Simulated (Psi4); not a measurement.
**PBE/cc-pVDZ run of C3H6O (allyl alcohol)**

Aim: the vertical singlet–triplet gap of C3H6O (allyl alcohol) at PBE/cc-pVDZ, from 2 runs. 

The calculation is run with Psi4 1.11.

2 further runs of the same task are left out: 2 set aside as unsound or not needed.

## Step 1: The system as given

C3H6O: 10 atoms, total charge 0, spin state singlet. SMILES: `C=CCO`. Geometry: relaxed at PBE0-D4/def2-TZVP. This is one conformer, not always the lowest.

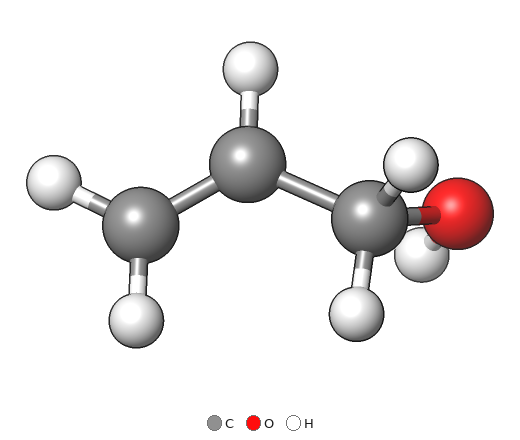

Viewed from a chosen angle; carbon grey, oxygen red, hydrogen white.

## Step 2: Energy and forces at PBE/cc-pVDZ

run.py

```python
import psi4

psi4.set_memory(2200000000)
psi4.set_num_threads(1)
psi4.core.set_output_file('c3h6o.out', False)

mol = psi4.geometry("""
0 1
C     -2.06807848     1.79051550     1.07001962
C      0.26798206     0.93930727     0.76382730
C      0.89807344    -1.64358930    -0.17540438
O      2.43574359    -1.57355605    -2.36255450
H     -3.69356420     0.60514700     0.66289703
H     -2.44817799     3.68443682     1.75122810
H      1.87449493     2.15761370     1.16673581
H     -0.84648392    -2.71969384    -0.50574740
H      2.00373330    -2.67048537     1.23773282
H      1.57627725    -0.56967684    -3.60867770
units au
symmetry c1
""")

psi4.set_options({
    'puream': True,
    'e_convergence': 1e-09,
    'd_convergence': 1e-08,
    'scf_type': 'pk',
    'dft_radial_points': 99,
    'dft_spherical_points': 590,
})

energy_value, wavefunction = psi4.gradient('pbe/cc-pVDZ', return_wfn=True)
psi4.oeprop(wavefunction, 'MULLIKEN_CHARGES', 'MAYER_INDICES', 'DIPOLE')
print('gradient / Eh bohr^-1')
print(energy_value.np.round(6))
print(f'energy = {wavefunction.energy():.10f} Eh')
```

Started as:

```console
$ python run.py
```

c3h6o.out:

```text
[...]
  Running in c1 symmetry.
[...]
  Nuclear repulsion =  117.210421654866792
[...]
  Multiplicity = 1
[...]
  Nalpha       = 16
  Nbeta        = 16
[...]
    Number of basis functions: 86
[...]
   @RKS iter   1:  -192.47174906475234   -1.09186e-01   1.00075e-02 ADIIS/DIIS
[...]
   @RKS iter  12:  -192.87571952676271   -2.10321e-12   2.91212e-09 DIIS
[...]
  @RKS Final Energy:  -192.87571952676271
   => Energetics <=
    Nuclear Repulsion Energy =            117.2104216548667921
    One-Electron Energy =                -493.1329474691307837
    Two-Electron Energy =                 209.9123447730677299
    DFT Exchange-Correlation Energy =     -26.8655384855664785
    Empirical Dispersion Energy =           0.0000000000000000
    VV10 Nonlocal Energy =                  0.0000000000000000
    Total Energy =                       -192.8757195267627083
[...]
  -Total Gradient:
     Atom            X                  Y                   Z
    ------   -----------------  -----------------  -----------------
       1        0.010111072206    -0.004854713384    -0.001651424061
       2       -0.009205773443     0.008031654279     0.001452867538
       3        0.000402111265    -0.005796990520     0.004518587802
       4       -0.017547022011     0.009727907891    -0.002527182201
       5        0.009216113105     0.006601264435     0.002075500661
       6        0.002464924049    -0.010754168890    -0.003656096410
       7       -0.009271857582    -0.006364853314    -0.001889097378
       8        0.010707477190     0.006498442622     0.000023170010
       9       -0.006036711248     0.005873428850    -0.007499076664
      10        0.009162236506    -0.008963680900     0.009148676959
[...]
 Multipole Moments:
 ------------------------------------------------------------------------------------
     Multipole            Electronic (a.u.)      Nuclear  (a.u.)        Total (a.u.)
 ------------------------------------------------------------------------------------
 L = 1.  Multiply by 2.5417464519 to convert [e a0] to [Debye]
 Dipole X            :          1.7029063           -2.1194046           -0.4164983
 Dipole Y            :         -0.5829587            0.8353506            0.2523919
 Dipole Z            :         -1.2411752            1.2249965           -0.0161787
 Magnitude           :                                                    0.4872723
[...]
  Mulliken Charges: (a.u.)
   Center  Symbol    Alpha    Beta     Spin     Total
       1     C     2.98990  2.98990  0.00000  0.02021
       2     C     3.06960  3.06960  0.00000 -0.13919
       3     C     2.91673  2.91673  0.00000  0.16654
       4     O     4.11905  4.11905  0.00000 -0.23810
       5     H     0.49336  0.49336  0.00000  0.01329
       6     H     0.48849  0.48849  0.00000  0.02301
       7     H     0.50491  0.50491  0.00000 -0.00981
       8     H     0.50023  0.50023  0.00000 -0.00046
       9     H     0.48117  0.48117  0.00000  0.03767
      10     H     0.43658  0.43658  0.00000  0.12684
[...]
```

Standard output:

```text
gradient / Eh bohr^-1
[[ 1.0111e-02 -4.8550e-03 -1.6510e-03]
 [-9.2060e-03  8.0320e-03  1.4530e-03]
 [ 4.0200e-04 -5.7970e-03  4.5190e-03]
 [-1.7547e-02  9.7280e-03 -2.5270e-03]
 [ 9.2160e-03  6.6010e-03  2.0760e-03]
 [ 2.4650e-03 -1.0754e-02 -3.6560e-03]
 [-9.2720e-03 -6.3650e-03 -1.8890e-03]
 [ 1.0707e-02  6.4980e-03  2.3000e-05]
 [-6.0370e-03  5.8730e-03 -7.4990e-03]
 [ 9.1620e-03 -8.9640e-03  9.1490e-03]]
energy = -192.8757195268 Eh
```

Wall time 50 s (1 thread of Intel Xeon Platinum 8259CL at 2.50GHz (Skylake/Cascade Lake), shared host); peak memory 1 GiB.

## Step 3: The triplet: a single-point energy at UPBE/cc-pVDZ

c3h6o.json

```json
{
 "schema_name": "qcschema_input",
 "schema_version": 1,
 "molecule": {
  "schema_name": "qcschema_molecule",
  "schema_version": 2,
  "symbols": ["C", "C", "C", "O", "H", "H", "H", "H", "H", "H"],
  "geometry": [-2.06807848, 1.7905155, 1.07001962, 0.26798206, 0.93930727, 0.7638273, 0.89807344, -1.6435893, -0.17540438, 2.43574359, -1.57355605, -2.3625545, -3.6935642, 0.605147, 0.66289703, -2.44817799, 3.68443682, 1.7512281, 1.87449493, 2.1576137, 1.16673581, -0.84648392, -2.71969384, -0.5057474, 2.0037333, -2.67048537, 1.23773282, 1.57627725, -0.56967684, -3.6086777],
  "molecular_charge": 0,
  "molecular_multiplicity": 3,
  "fix_symmetry": "c1",
  "fix_com": true,
  "fix_orientation": true
 },
 "driver": "energy",
 "model": {
  "method": "pbe",
  "basis": "cc-pVDZ"
 },
 "keywords": {
  "reference": "uks",
  "puream": true,
  "e_convergence": 1e-09,
  "d_convergence": 1e-08,
  "scf_type": "pk",
  "dft_radial_points": 99,
  "dft_spherical_points": 590,
  "maxiter": 100
 }
}
```

Started as:

```console
$ psi4 --qcschema c3h6o.json -n 1 --memory 2200MB
```

stdout:

```text
[...]
  Running in c1 symmetry.
[...]
  Nuclear repulsion =  117.210421654866792
[...]
  Multiplicity = 3
[...]
  Nalpha       = 17
  Nbeta        = 15
[...]
    Number of basis functions: 86
[...]
   @UKS iter   1:  -192.03406799926003    3.28495e-01   1.16107e-02 ADIIS/DIIS
[...]
   @UKS iter  16:  -192.71062265938025   -1.42109e-13   6.34924e-09 DIIS
[...]
   @S^2 Observed:                2.005546300E+00
[...]
    Orbital Energies [Eh]
    ---------------------
    Alpha Occupied:
       1A    -18.772166     2A     -9.940156     3A     -9.893132
       4A     -9.892510     5A     -0.945404     6A     -0.733902
       7A     -0.619892     8A     -0.514916     9A     -0.468914
      10A     -0.404615    11A     -0.399704    12A     -0.383834
      13A     -0.320762    14A     -0.287095    15A     -0.282630
      16A     -0.232995    17A     -0.066568
    Alpha Virtual:
      18A      0.042008    19A      0.063059    20A      0.068751
      21A      0.088807    22A      0.124684    23A      0.132279
      24A      0.165627    25A      0.227237    26A      0.310278
[...]
  @UKS Final Energy:  -192.71062265938025
   => Energetics <=
    Nuclear Repulsion Energy =            117.2104216548667921
    One-Electron Energy =                -492.8082738220927581
    Two-Electron Energy =                 209.7933425237239362
    DFT Exchange-Correlation Energy =     -26.9061130158782582
    Empirical Dispersion Energy =           0.0000000000000000
    VV10 Nonlocal Energy =                  0.0000000000000000
    Total Energy =                       -192.7106226593802489
[...]
 Multipole Moments:
 ------------------------------------------------------------------------------------
     Multipole            Electronic (a.u.)      Nuclear  (a.u.)        Total (a.u.)
 ------------------------------------------------------------------------------------
 L = 1.  Multiply by 2.5417464519 to convert [e a0] to [Debye]
 Dipole X            :        -12.8635021           12.5400902           -0.3234118
 Dipole Y            :          5.7044755           -5.5837061            0.1207693
 Dipole Z            :          8.1406875           -8.2456121           -0.1049246
 Magnitude           :                                                    0.3608180
[...]
```

The result, in JSON:

```text
{
 "driver": "energy",
 "model": {
  "method": "pbe",
  "basis": "cc-pVDZ"
 },
 "success": true,
 "return_result": -192.71062265938025,
 "properties": {
  "calcinfo_nbasis": 86,
  "calcinfo_nmo": 86,
  "calcinfo_nalpha": 17,
  "calcinfo_nbeta": 15,
  "calcinfo_natom": 10,
  "nuclear_repulsion_energy": 117.21042165486679,
  "return_energy": -192.71062265938025,
  "scf_one_electron_energy": -492.80827382209276,
  "scf_two_electron_energy": 209.79334252372394,
  "scf_xc_energy": -26.906113015878258,
  "scf_dipole_moment": [-0.3234118424245196, 0.12076934363267355, -0.10492464102856403],
  "scf_total_energy": -192.71062265938025,
  "scf_iterations": 16
 }
}
```

It took 68 s on 1 thread of Intel Xeon Platinum 8259CL at 2.50GHz (Skylake/Cascade Lake), shared host; peak memory 1 GiB.

## Step 4: Summary of results

Level: PBE/cc-pVDZ.

```
                                        quantity          value
                           singlet: total energy  -192.87572 Eh
                          singlet: dipole moment         1.24 D
                            singlet: HOMO energy       -5.83 eV
                            singlet: LUMO energy       -0.80 eV
                          singlet: HOMO–LUMO gap        5.03 eV
               singlet: largest force on an atom     1.040 eV/Å
                           triplet: total energy  -192.71062 Eh
                          triplet: dipole moment         0.92 D
     triplet: HOMO energy (highest over α and β)       -1.81 eV
                                   triplet: ⟨S²⟩          2.006
vertical energy of the triplet above the singlet       4.493 eV
```

At this shape the triplet lies 4.49 eV (433 kJ/mol) above the singlet. The largest force (singlet) is 1.04 eV/Å: the shape isn't a stationary point for this species at this level. Mulliken charges (singlet) run from -0.24 on O4 to +0.17 on C3; they depend strongly on the basis.
